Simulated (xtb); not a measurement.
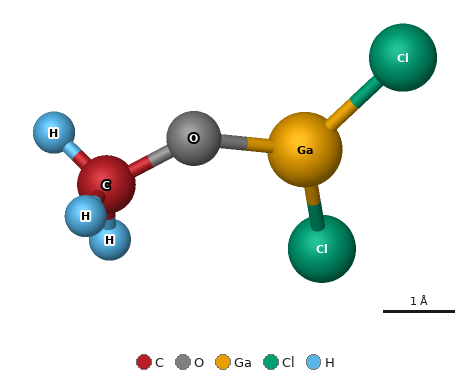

The structure (ball-and-stick view, seen at a tilt). Sticks mark near contacts. Bond lengths as drawn: Cl–Ga 2.07 to 2.09 Å, C–H 1.09 to 1.10 Å, C–O 1.42 Å and Ga–O 1.77 Å.

## Run report: CH₃Cl₂GaO, energy and gradient calculation

- system: CH₃Cl₂GaO, SMILES C[O][Ga]([Cl])[Cl]
- method: GFN-FF (xtb 6.7.1)

The geometry comes from this level: GFN2-xTB.

## Input file (coord)
```
$coord angs
    -0.4060900    -0.5744300     1.1490400  C
     0.2288300     0.4694300     0.4285300  O
     0.5169100     0.7555200    -1.2949100  Ga
    -0.1595500    -0.6538700    -2.6891500  Cl
     1.5274100     2.5279300    -1.6398200  Cl
     0.3114700    -0.9911600     1.8600400  H
    -1.2568900    -0.1574900     1.6934600  H
    -0.7621000    -1.3759200     0.4928100  H
$end
```

## File .CHRG
```
0
```

## File .UHF
```
0
```

Run on 1 thread of AMD EPYC (Zen 5), 16 GiB of memory available, shared host.

Launch command:
```bash
xtb coord --grad --gfnff > out.txt 2> xtb.err
```

## Output
```
* xtb version 6.7.1
   ID    Z sym.   atoms
    1    6 C      1
    2    8 O      2
    3   31 Ga     3
    4   17 Cl     4, 5
    5    1 H      6-8

           -------------------------------------------------
          |                Calculation Setup                |
           -------------------------------------------------

          program call               : xtb coord --grad --gfnff
          coordinate file            : coord
          omp threads                :                     1

          charge from .CHRG file: 0

          ==================== Thresholds ====================
          CN  :   150.00000
          rep :   500.00000
          disp:  2500.00000
          HB1 :   250.00000
          HB2 :   450.00000

          Pauling EN used:
          Z : 1  EN :  2.20
          Z : 6  EN :  2.55
          Z : 8  EN :  3.44
          Z :17  EN :  3.16
          Z :31  EN :  1.81
          electric field strengths (au): 0.000

           -------------------------------------------------
          |           Force Field Initialization            |
           -------------------------------------------------

          distances ...
          ----------------------------------------
          generating topology and atomic info file ...
          pair mat ...
          computing topology distances matrix with Floyd-Warshall algo ...
          making topology EEQ charges ...
          #fragments for EEQ constrain: 1
          ----------------------------------------
          generating topology and atomic info file ...
          pair mat ...
          computing topology distances matrix with Floyd-Warshall algo ...
          making topology EEQ charges ...
          #fragments for EEQ constrain: 1
          rings ...
          # BATM   22
          # H in HB   3

  atom   neighbors  erfCN metchar sp-hybrid imet pi  qest     coordinates
    1  C       4    3.50   0.00         3    0    0   0.035   -0.767399   -1.085515    2.171371
    2  O       2    1.91   0.00         3    0    0  -0.303    0.432426    0.887094    0.809804
    3  Ga      3    2.81   0.05         2    1    0   0.130    0.976818    1.427726   -2.447025
    4  Cl      1    0.98   0.00         0    0    0  -0.045   -0.301506   -1.235635   -5.081757
    5  Cl      1    0.98   0.00         0    0    0  -0.045    2.886387    4.777095   -3.098811
    6  H       1    0.97   0.00         0    0    0   0.076    0.588593   -1.873021    3.514966
    7  H       1    0.97   0.00         0    0    0   0.076   -2.375178   -0.297613    3.200176
    8  H       1    0.97   0.00         0    0    0   0.076   -1.440160   -2.600112    0.931276

          #atoms :   8
          #bonds :   7
          #angl  :   10
          #tors  :   5
          #nmol  :   1
          #optfrag :   1
           -------------------------------------------------
          |                   G F N - F F                   |
          |          A general generic force-field          |
          |                  Version 1.0.3                  |
           -------------------------------------------------
          Number of HB bonds (bound hydrogen)     54
          Number of HB bonds (unbound hydrogen)   0
          Number of XB bonds                      0

 E+G (total)                   0 d,  0 h,  0 min,  0.000 sec
 distance/D3 list               ...        0 min,  0.000 sec (  1.193%)
 non bonded repulsion           ...        0 min,  0.000 sec ( 13.835%)
 dCN                            ...        0 min,  0.000 sec (  2.911%)
 EEQ energy and q               ...        0 min,  0.000 sec ( 12.171%)
 D3                             ...        0 min,  0.000 sec ( 13.694%)
 EEQ gradient                   ...        0 min,  0.000 sec (  4.367%)
 bonds                          ...        0 min,  0.000 sec (  8.986%)
 bend and torsion               ...        0 min,  0.000 sec ( 12.741%)
 bonded ATM                     ...        0 min,  0.000 sec (  6.130%)
 HB/XB (incl list setup)        ...        0 min,  0.000 sec ( 13.923%)

         :::::::::::::::::::::::::::::::::::::::::::::::::::::
         ::                     SUMMARY                     ::
         :::::::::::::::::::::::::::::::::::::::::::::::::::::
         :: total energy              -0.845164652064 Eh    ::
         :: gradient norm              0.036173893294 Eh/a0 ::
         ::.................................................::
         :: bond energy               -0.840055062476 Eh    ::
         :: angle energy               0.002023127111 Eh    ::
         :: torsion energy             0.000809200811 Eh    ::
         :: repulsion energy           0.042415012733 Eh    ::
         :: electrostat energy        -0.046445750254 Eh    ::
         :: dispersion energy         -0.004005368738 Eh    ::
         :: HB energy                  0.000000000000 Eh    ::
         :: XB energy                  0.000000000000 Eh    ::
         :: bonded atm energy          0.000094188750 Eh    ::
         :: external energy            0.000000000000 Eh    ::
         :: add. restraining           0.000000000000 Eh    ::
         :: total charge              -0.000000000000 e     ::
         :::::::::::::::::::::::::::::::::::::::::::::::::::::

           -------------------------------------------------
          |                Property Printout                |
           -------------------------------------------------

molecular dipole:
                 x           y           z       tot (Debye)
 q only:       -0.379      -0.607       0.548       2.292

           -------------------------------------------------
          | TOTAL ENERGY               -0.845164652064 Eh   |
          | GRADIENT NORM               0.036173893294 Eh/α |
           -------------------------------------------------
########################################################################
[WARNING] Runtime exception occurred
-1- gfnff_setup: Could not read topology file.
########################################################################

------------------------------------------------------------------------
------------------------------------------------------------------------
 total:
 *  cpu-time:     0 d,  0 h,  0 min,  0.002 sec
 * ratio c/w:     0.999 speedup
 SCF:
 *  cpu-time:     0 d,  0 h,  0 min,  0.000 sec
 * ratio c/w:     1.001 speedup
```

## Results in brief

```json
{"quantity": "outcome", "value": "converged"}
{"quantity": "total energy", "value": "−0.845165 hartree"}
{"quantity": "dispersion energy", "value": "−0.004005 hartree"}
{"quantity": "largest force", "value": "1.306 eV/Å"}
{"quantity": "dipole moment", "value": "2.29 D"}
{"quantity": "peak memory", "value": "0.072 GiB"}
```
